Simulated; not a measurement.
# Electronic density of states of amorphous C:H with 0 at. % H by PBEsol, PBE and r²SCAN

Amorphous C:H with 0 at. % H. The cell has 70 atoms. It was melted and quenched with a machine-learned potential, then relaxed with PBE. The same atoms were then run with PBEsol, PBE and r²SCAN, each at the Γ point alone. Each curve has its zero at its own highest filled level.

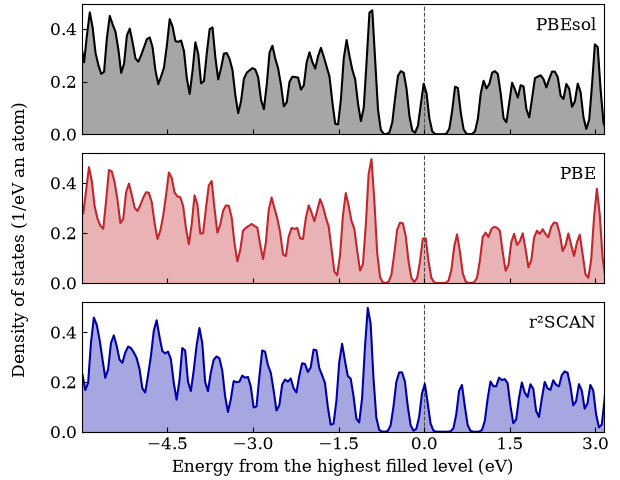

```
functional  gap (eV)
    PBEsol      0.56
       PBE      0.57
    r²SCAN      0.64
```

From PBEsol to r²SCAN the gap grows by 0.08 eV, from 0.56 to 0.64 eV.

Unless a measurement is named, the values are calculated.

Measured cost of the runs behind these results (SCF and DOS, C, 70 atoms, k-mesh 1×1×1), all on 4 threads of Intel Xeon Platinum 8375C at 2.90GHz (Ice Lake), shared host:

| level | cutoff | wall time |
| --- | --- | --- |
| PBE | 420 eV | 3.8 s |
| r2SCAN | 500 eV | 12 s |
| PBEsol | 420 eV | 3.6 s |
